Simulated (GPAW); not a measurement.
# Ballistic transport through a Rh chain with a Na atom bridging one bond, cheap and dear

How well does a Rh chain with a Na atom bridging one bond conduct at low bias, and how far do basis and functional move the answer?

Main program and level: GPAW 26.7.0; GPAW LCAO, PAW setups; Landauer transmission from Green's functions with principal layers (ASE), zero bias.

### Step 1. The starting structure

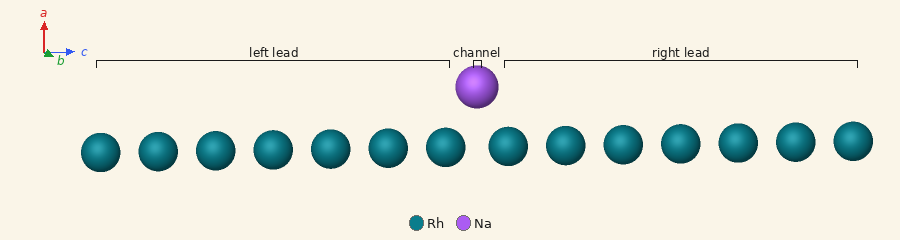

The starting structure, seen from the side, with the c axis across the page (rhodium blue, sodium purple).

The cell holds 15 atoms: 14 Rh and 1 Na. Cell: a = 9.000 Å, b = 9.000 Å, c = 32.400 Å, α = 90.0°, β = 90.0°, γ = 90.0°. Regions: left lead, 7 atoms (7 Rh); channel, 1 atom (1 Na); right lead, 7 atoms (7 Rh). Vacuum lies along a and b. The structure is stacked along c, and the current runs across the ab planes.

As a file:

```cif
data_structure
_symmetry_space_group_name_H-M 'P 1'
_symmetry_Int_Tables_number 1
_cell_length_a 9.0000
_cell_length_b 9.0000
_cell_length_c 32.4000
_cell_angle_alpha 90.000
_cell_angle_beta 90.000
_cell_angle_gamma 90.000
_cell_volume 2624.40
loop_
_atom_site_label
_atom_site_type_symbol
_atom_site_fract_x
_atom_site_fract_y
_atom_site_fract_z
_atom_site_occupancy
Rh1 Rh 0.50000 0.50000 0.03549 1
Rh2 Rh 0.50000 0.50000 0.10648 1
Rh3 Rh 0.50000 0.50000 0.17747 1
Rh4 Rh 0.50000 0.50000 0.24846 1
Rh5 Rh 0.50000 0.50000 0.31944 1
Rh6 Rh 0.50000 0.50000 0.39043 1
Rh7 Rh 0.50000 0.50000 0.46142 1
Na8 Na 0.76322 0.50000 0.50000 1
Rh9 Rh 0.50000 0.50000 0.53858 1
Rh10 Rh 0.50000 0.50000 0.60957 1
Rh11 Rh 0.50000 0.50000 0.68056 1
Rh12 Rh 0.50000 0.50000 0.75154 1
Rh13 Rh 0.50000 0.50000 0.82253 1
Rh14 Rh 0.50000 0.50000 0.89352 1
Rh15 Rh 0.50000 0.50000 0.96451 1
```

### Step 2. GPAW, dzp

The script solves lead and junction separately, takes H and S in the orbital basis, and joins semi-infinite leads through their self-energies; the dzp basis is the working standard.

The input, run.py:

```python
import json
import numpy as np
from ase import Atoms
from ase.transport.calculators import TransportCalculator
from gpaw import GPAW, FermiDirac
from gpaw.lcao.tools import get_lcao_hamiltonian
from scipy.linalg import eigh

# The junction with lead layers at both ends, along the third cell vector
device = Atoms(
    ['Rh', 'Rh', 'Rh', 'Rh', 'Rh', 'Rh', 'Rh', 'Na', 'Rh', 'Rh', 'Rh', 'Rh', 'Rh', 'Rh', 'Rh'],
    positions=[
        [4.50000, 4.50000, 1.15000],
        [4.50000, 4.50000, 3.45000],
        [4.50000, 4.50000, 5.75000],
        [4.50000, 4.50000, 8.05000],
        [4.50000, 4.50000, 10.35000],
        [4.50000, 4.50000, 12.65000],
        [4.50000, 4.50000, 14.95000],
        [6.86894, 4.50000, 16.20000],
        [4.50000, 4.50000, 17.45000],
        [4.50000, 4.50000, 19.75000],
        [4.50000, 4.50000, 22.05000],
        [4.50000, 4.50000, 24.35000],
        [4.50000, 4.50000, 26.65000],
        [4.50000, 4.50000, 28.95000],
        [4.50000, 4.50000, 31.25000]],
    cell=[[9.0, 0.0, 0.0], [0.0, 9.0, 0.0], [0.0, 0.0, 32.4]],
    pbc=True)

# One principal layer of the lead: the first 5 atoms of the device
lead = Atoms(
    ['Rh', 'Rh', 'Rh', 'Rh', 'Rh'],
    positions=[
        [4.50000, 4.50000, 1.15000],
        [4.50000, 4.50000, 3.45000],
        [4.50000, 4.50000, 5.75000],
        [4.50000, 4.50000, 8.05000],
        [4.50000, 4.50000, 10.35000]],
    cell=[[9.0, 0.0, 0.0], [0.0, 9.0, 0.0], [0.0, 0.0, 11.5]],
    pbc=True)

settings = dict(mode='lcao', basis='dzp', xc='PBE', h=0.2,
                occupations=FermiDirac(0.1), maxiter=250,
                mixer=dict(beta=0.1, nmaxold=8, weight=100.0),
                convergence=dict(density=0.0001))
energies = np.arange(-2, 2 + 1e-9, 0.05)
eta = 0.0001
n1, n2 = 1, 1
# k and -k transmit alike, so half of the mesh across the current serves
mesh = [(i, j) for i in range(n1) for j in range(n2) if (i, j) <= (-i % n1, -j % n2)]
weights = np.array([1 if (i, j) == (-i % n1, -j % n2) else 2 for i, j in mesh]) / (n1 * n2)

# [... helper functions left out ...]
fermi_lead = ground_state(lead, (1, 1, 10), 'lead.txt')
fermi_device = ground_state(device, (1, 1, 3), 'device.txt')
# [... loop over the mesh left out, but for ...]
        # Shift the lead onto the potential of the device's first layer
        shift = ((H[:, 0, 0] - H0[:, 0, 0]) / S0[0, 0]).real.mean()
# [...]
kT = 8.617333e-5 * 77
bias = [0.1, 0.2, 0.5, 1.0, 1.5, 2.0]
# [... integrals and printing left out ...]
```

On the command line:

```sh
> OMP_NUM_THREADS=1 OPENBLAS_NUM_THREADS=1 python run.py
```

What it wrote:

```text
LinAlgError: The leading minor of order 134 of B is not positive definite. The factorization of B could not be completed and no eigenvalues or eigenvectors were computed.
```

The job ended after 2.7 min (1 thread of Arm Neoverse V2, shared host; peak memory 1.4 GiB).

The run ended with an error.

The program's message: “LinAlgError: The leading minor of order 134 of B is not positive definite. The factorization of B could not be completed and no eigenvalues or eigenvectors were computed.”

### Step 3. GPAW, szp: basis = "szp(dzp)"

The second zeta is dropped, the polarisation orbitals stay.

Changes to run.py since step 2:

```diff
@@ -42,3 +42,3 @@
 
-settings = dict(mode='lcao', basis='dzp', xc='PBE', h=0.2,
+settings = dict(mode='lcao', basis='szp(dzp)', xc='PBE', h=0.2,
                 occupations=FermiDirac(0.1), maxiter=250,
```

What it wrote:

```text
basis functions: device 220, principal layer 75
Fermi level: lead -3.6290 eV, device -3.3664 eV; lead shifted by -0.0027 eV
largest coupling past the next layer 2.08e-04 eV, largest misfit of the first layer 0.127 eV
  E-E_F (eV)   T (one spin)  [channel counts left out]
    -2.000    2.6318e+00
    -1.950    2.6525e+00
    -1.900    2.6726e+00
    -1.850    2.6922e+00
    -1.800    2.7111e+00
    -1.750    2.7293e+00
    -1.700    2.7468e+00
    -1.650    2.7638e+00
    -1.600    2.7803e+00
    -1.550    2.7964e+00
    -1.500    2.8120e+00
    -1.450    2.8243e+00
    -1.400    2.8166e+00
    -1.350    2.6465e+00
    -1.300    1.8450e+00
    -1.250    2.3514e+00
[...]
1.650    9.9492e-01
     1.700    9.9420e-01
     1.750    9.9320e-01
     1.800    9.9176e-01
     1.850    9.8950e-01
     1.900    9.8560e-01
     1.950    9.7761e-01
     2.000    9.5569e-01
conductance at 77 K: 3.9149 G0 a cell; thermopower 4.072 uV/K
current from the zero-bias T(E) at 0.1 V: 31.482 uA
current from the zero-bias T(E) at 0.2 V: 65.556 uA
current from the zero-bias T(E) at 0.5 V: 173.43 uA
current from the zero-bias T(E) at 1.0 V: 352.91 uA
current from the zero-bias T(E) at 1.5 V: 523.28 uA
current from the zero-bias T(E) at 2.0 V: 673.67 uA
```

Elapsed: 1.7 min, on 1 thread; peak memory 1.3 GiB.

This step gave:

| Item | Value |
| --- | --- |
| conductance | 3.915 G₀ |
| largest coupling past the next principal layer | 2.08e-4 eV |
| largest misfit of the first principal layer | 0.1270 eV |
| shift that aligns the lead | -0.002725 eV |
| basis functions of the junction | 220 |
| basis functions of a principal layer | 75 |
| transmission at the Fermi level (one spin) | 3.839 |

One spin. The transmission, zone mean by energy, zero at the Fermi level:

| energy (eV) | transmission, zone mean |
| --- | --- |
| -2.0000 | 2.63 |
| -1.7500 | 2.73 |
| -1.5000 | 2.81 |
| -1.4500 | 2.82 |
| -1.2500 | 2.35 |
| -1.0000 | 3.61 |
| -0.7500 | 5.15 |
| -0.5000 | 5.46 |
| -0.2500 | 5.60 |
| 0.0000 | 3.84 |
| 0.2500 | 3.79 |
| 0.5000 | 3.66 |
| 0.7500 | 3.29 |
| 1.0000 | 2.68 |
| 1.2500 | 0.997 |
| 1.5000 | 0.996 |
| 1.7500 | 0.993 |
| 2.0000 | 0.956 |

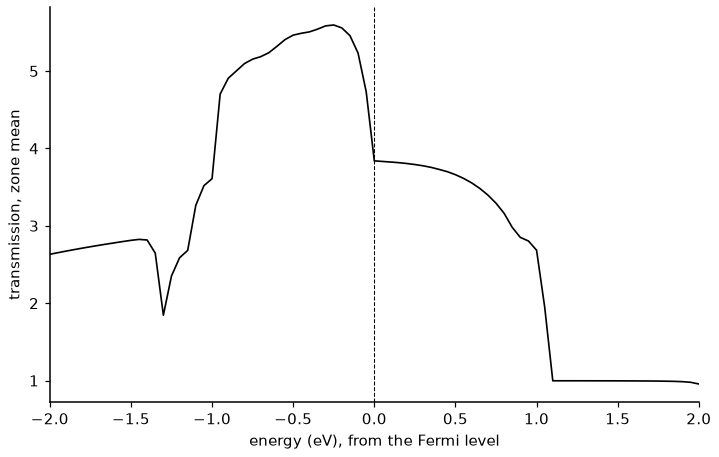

Transmission, zone mean, plotted against energy.

Not self-consistent under bias; the bias window is split evenly. The current through one cell, from the zero-bias transmission by bias:

| bias (V) | current through one cell, from the zero-bias transmission (mA) |
| --- | --- |
| 0.100 | 0.0315 |
| 0.200 | 0.0656 |
| 0.500 | 0.173 |
| 1.000 | 0.353 |
| 1.500 | 0.523 |
| 2.000 | 0.674 |

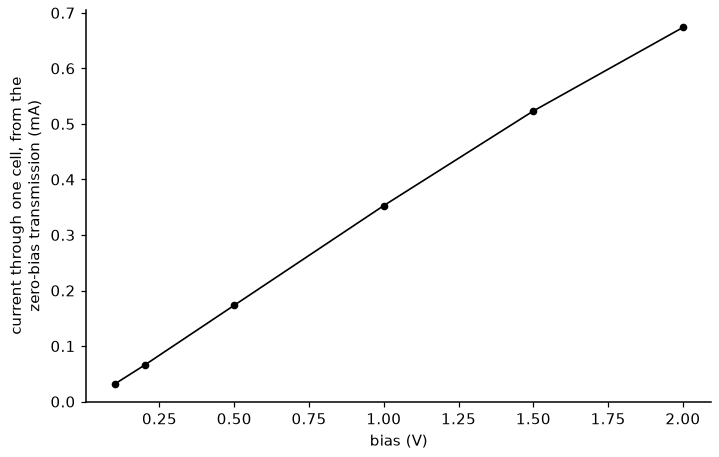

Current through one cell, from the zero-bias transmission, plotted against bias.

Transmission of the three most open eigenchannels against energy, zero at the Fermi level:

| energy (eV) | channel 1 | channel 2 | channel 3 |
| --- | --- | --- | --- |
| -2.0000 | 0.947 | 0.874 | 0.812 |
| -1.7500 | 0.963 | 0.908 | 0.858 |
| -1.5000 | 0.993 | 0.928 | 0.891 |
| -1.2500 | 0.935 | 0.914 | 0.502 |
| -1.0000 | 0.944 | 0.933 | 0.885 |
| -0.7500 | 0.960 | 0.955 | 0.952 |
| -0.5000 | 0.978 | 0.975 | 0.960 |
| -0.2500 | 0.987 | 0.985 | 0.971 |
| 0.0000 | 0.980 | 0.980 | 0.976 |
| 0.2500 | 0.986 | 0.979 | 0.973 |
| 0.5000 | 0.989 | 0.973 | 0.967 |
| 0.7500 | 0.993 | 0.956 | 0.953 |
| 1.0000 | 0.997 | 0.855 | 0.832 |
| 1.2500 | 0.997 | 5.5e-6 | 5.2e-11 |
| 1.5000 | 0.996 | 5.6e-6 | 0 |
| 1.7500 | 0.993 | 5.8e-6 | 0 |
| 2.0000 | 0.956 | 6.0e-6 | 1.3e-12 |

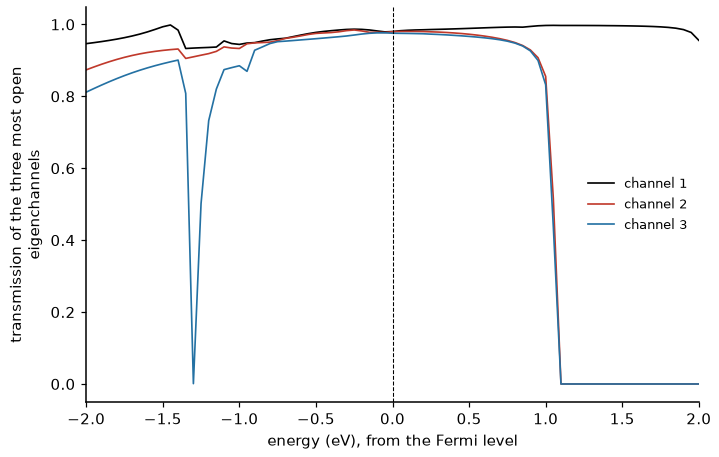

Transmission of the three most open eigenchannels, plotted against energy.

The transmission at the Fermi level comes to 3.84. The current reaches 0.674 mA at 2 V, close to what the ratio of current to bias at 0.1 V would give.

### Step 4. GPAW, sz: basis = "sz(dzp)"

The minimal basis is the cheapest rung: no second zeta and no polarisation.

Changes to run.py since step 3:

```diff
@@ -42,3 +42,3 @@
 
-settings = dict(mode='lcao', basis='szp(dzp)', xc='PBE', h=0.2,
+settings = dict(mode='lcao', basis='sz(dzp)', xc='PBE', h=0.2,
                 occupations=FermiDirac(0.1), maxiter=250,
```

What it wrote:

```text
basis functions: device 175, principal layer 60
Fermi level: lead -3.6415 eV, device -3.3725 eV; lead shifted by -0.0025 eV
largest coupling past the next layer 2.07e-04 eV, largest misfit of the first layer 0.130 eV
  E-E_F (eV)   T (one spin)  [channel counts left out]
    -2.000    2.6639e+00
    -1.950    2.6827e+00
    -1.900    2.7011e+00
    -1.850    2.7189e+00
    -1.800    2.7361e+00
    -1.750    2.7528e+00
    -1.700    2.7689e+00
    -1.650    2.7847e+00
    -1.600    2.7999e+00
    -1.550    2.8137e+00
    -1.500    2.8204e+00
    -1.450    2.7832e+00
    -1.400    2.3768e+00
    -1.350    1.9908e+00
    -1.300    2.4660e+00
    -1.250    2.6243e+00
[...]
1.650    9.9621e-01
     1.700    9.9558e-01
     1.750    9.9469e-01
     1.800    9.9336e-01
     1.850    9.9121e-01
     1.900    9.8734e-01
     1.950    9.7886e-01
     2.000    9.5213e-01
conductance at 77 K: 3.9266 G0 a cell; thermopower 4.599 uV/K
current from the zero-bias T(E) at 0.1 V: 31.728 uA
current from the zero-bias T(E) at 0.2 V: 66.208 uA
current from the zero-bias T(E) at 0.5 V: 174.69 uA
current from the zero-bias T(E) at 1.0 V: 353.83 uA
current from the zero-bias T(E) at 1.5 V: 522.49 uA
current from the zero-bias T(E) at 2.0 V: 673.12 uA
```

Wall time 77 s (1 thread); peak memory 1.3 GiB.

Numbers from this step:

* conductance: 3.927 G₀
* largest coupling past the next principal layer: 2.07e-4 eV
* largest misfit of the first principal layer: 0.1298 eV
* shift that aligns the lead: -0.002456 eV
* basis functions of the junction: 175
* basis functions of a principal layer: 60
* transmission at the Fermi level (one spin): 3.841

One spin. Table of transmission, zone mean by energy, zero at the Fermi level:

| energy (eV) | transmission, zone mean |
| --- | --- |
| -2.000 | 2.66 |
| -1.800 | 2.74 |
| -1.600 | 2.80 |
| -1.500 | 2.82 |
| -1.400 | 2.38 |
| -1.200 | 2.69 |
| -1.000 | 4.68 |
| -0.800 | 5.00 |
| -0.600 | 5.26 |
| -0.400 | 5.50 |
| -0.250 | 5.62 |
| -0.200 | 5.60 |
| 0.000 | 3.84 |
| 0.200 | 3.80 |
| 0.400 | 3.67 |
| 0.600 | 3.53 |
| 0.800 | 3.11 |
| 1.000 | 2.66 |
| 1.200 | 0.998 |
| 1.400 | 0.998 |
| 1.600 | 0.997 |
| 1.800 | 0.993 |
| 2.000 | 0.952 |

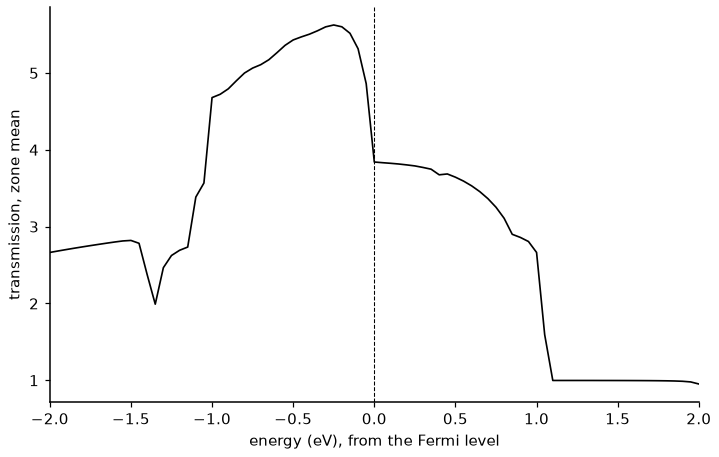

Transmission, zone mean, plotted against energy.

Not self-consistent under bias; the bias window is split evenly. The current through one cell, from the zero-bias transmission by bias:

| bias (V) | current through one cell, from the zero-bias transmission (mA) |
| --- | --- |
| 0.100 | 0.0317 |
| 0.200 | 0.0662 |
| 0.500 | 0.175 |
| 1.000 | 0.354 |
| 1.500 | 0.522 |
| 2.000 | 0.673 |

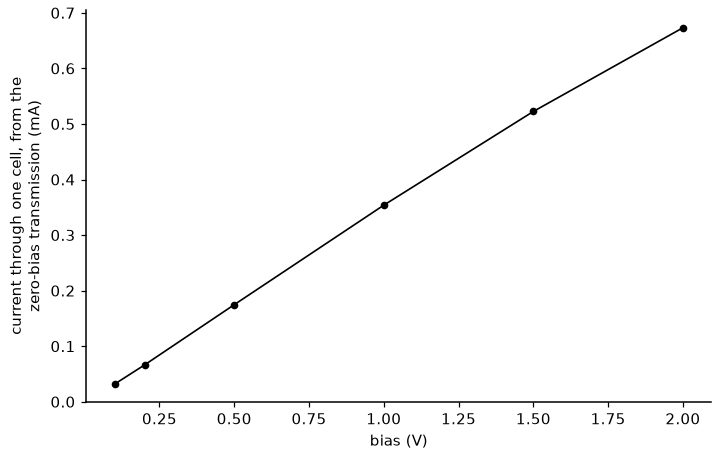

Current through one cell, from the zero-bias transmission, plotted against bias.

Transmission of the three most open eigenchannels against energy, zero at the Fermi level:

| energy (eV) | channel 1 | channel 2 | channel 3 |
| --- | --- | --- | --- |
| -2.0000 | 0.960 | 0.876 | 0.828 |
| -1.7500 | 0.976 | 0.906 | 0.871 |
| -1.5000 | 0.997 | 0.923 | 0.901 |
| -1.2500 | 0.929 | 0.922 | 0.773 |
| -1.0000 | 0.947 | 0.937 | 0.915 |
| -0.7500 | 0.961 | 0.959 | 0.943 |
| -0.5000 | 0.978 | 0.975 | 0.953 |
| -0.2500 | 0.985 | 0.984 | 0.968 |
| 0.0000 | 0.984 | 0.977 | 0.972 |
| 0.2500 | 0.986 | 0.985 | 0.971 |
| 0.5000 | 0.990 | 0.978 | 0.966 |
| 0.7500 | 0.994 | 0.963 | 0.955 |
| 1.0000 | 0.998 | 0.856 | 0.810 |
| 1.2500 | 0.998 | 3.6e-9 | 3.3e-11 |
| 1.5000 | 0.997 | 3.5e-9 | 0 |
| 1.7500 | 0.995 | 3.3e-9 | 0 |
| 2.0000 | 0.952 | 3.1e-9 | 0 |

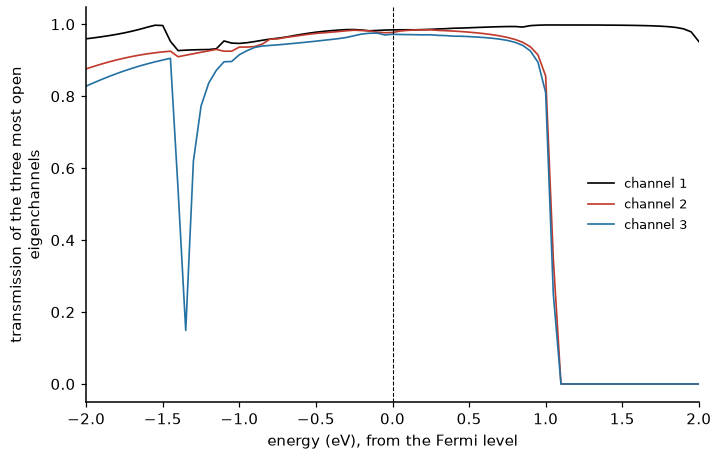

Transmission of the three most open eigenchannels, plotted against energy.

The transmission at the Fermi level comes to 3.84. The current reaches 0.673 mA at 2 V, close to what the ratio of current to bias at 0.1 V would give.

[end of part 1 of 2]

[Logs are printed without paths, hosts, clocks, repeated set-up lines and the standing remarks that a program may print on its own settings, such as how far it seeks lower states.]

[Hosts, paths, dates, database ids (printed as entryN), source tags and the programs' standing remarks are cut or masked in the printed files.]
